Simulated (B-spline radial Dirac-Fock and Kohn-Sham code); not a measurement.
Rf, Db, Ds, Rg, Fl and Lv. Level of theory: Dirac–Fock ΔSCF (average of configuration, Fermi nucleus, Breit and QED terms, no correlation); calculated with a B-spline radial code.

Before looking at the plot, say what to expect. Its caption: A Moseley plot: square roots of X-ray line energies of free neutral atoms against atomic number.

Kα1 runs from 133.9 keV (Rf) to 180.7 keV (Lv), and its square root rises by 0.156 √keV a unit of Z on average; Lα1 runs from 17.86 keV (Rf) to 22.73 keV (Lv), and its square root rises by 0.0451 √keV a unit of Z on average. The non-relativistic hydrogen-like slope for Kα1 is 0.101 √keV.

Here it is:

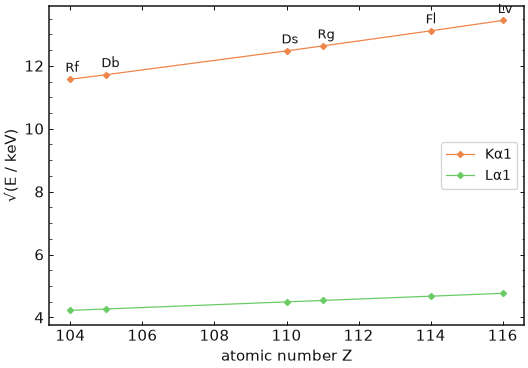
